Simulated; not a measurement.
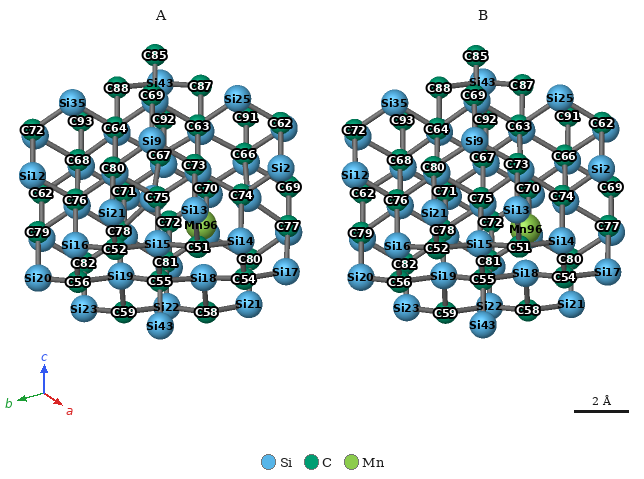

Two geometries of a defect cell of composition Si48C47Mn (cell charge −1), drawn at one scale. One is the start of a relaxation, the other its converged end. Style: ball-and-stick. Shown: the atoms within 5.8 Å of the atom that moves most (axes of the cell of the calculation (origin shifted)), from a free direction.

The calculation used an electronic-structure code, DFT, PBEsol, PAW, plane waves. Settings: plane-wave cutoff 420 eV; k-point mesh 1 × 1 × 1; mesh shifted by (0.25, 0.25, 0.25); no spin polarisation; atoms relaxed in a fixed cell; force threshold 0.03 eV/Å; at most 80 steps.

Question: Which of the two is the end point?

Answer: Structure A is the relaxed one. The largest move is that of a Si atom, 0.36 Å along [−3 2 2]. By element the largest moves are Si 0.36 Å, Mn 0.18 Å, C 0.10 Å. The cell stays as it was. Some distances before and after: Si–Si 3.043 → 3.516 Å, Si–Si 3.078 → 3.535 Å, Si–Si 3.167 → 2.845 Å, Si–Si 3.078 → 3.388 Å. Among the angles between lasting bonds that change: Si–C–Si 110.7° → 99.4°, C–Si–C 108.3° → 118.4°, Si–C–Si 109.7° → 99.7°. Over 7 geometry steps the energy falls by 4.528 eV per cell of the calculation. Largest force component: 8.1 eV/Å at the start, 0.022 eV/Å at the end.

Limits of the set-up: the cell is charged, on a uniform background, and energies carry no finite-size correction.

Run time: the PBEsol relaxation behind this (96 atoms in its input) took 53 s (wall time) on one NVIDIA H100 GPU, with 2 threads of AMD EPYC 7R13. Command: `dft run in.yaml --threads 2 --pin off --max-ram 20900MiB --runs-dir r --events-out ev --progress --plain --backend cuda --devices 0, --max-vram 18GiB`. The host was shared, and the program was a development build.
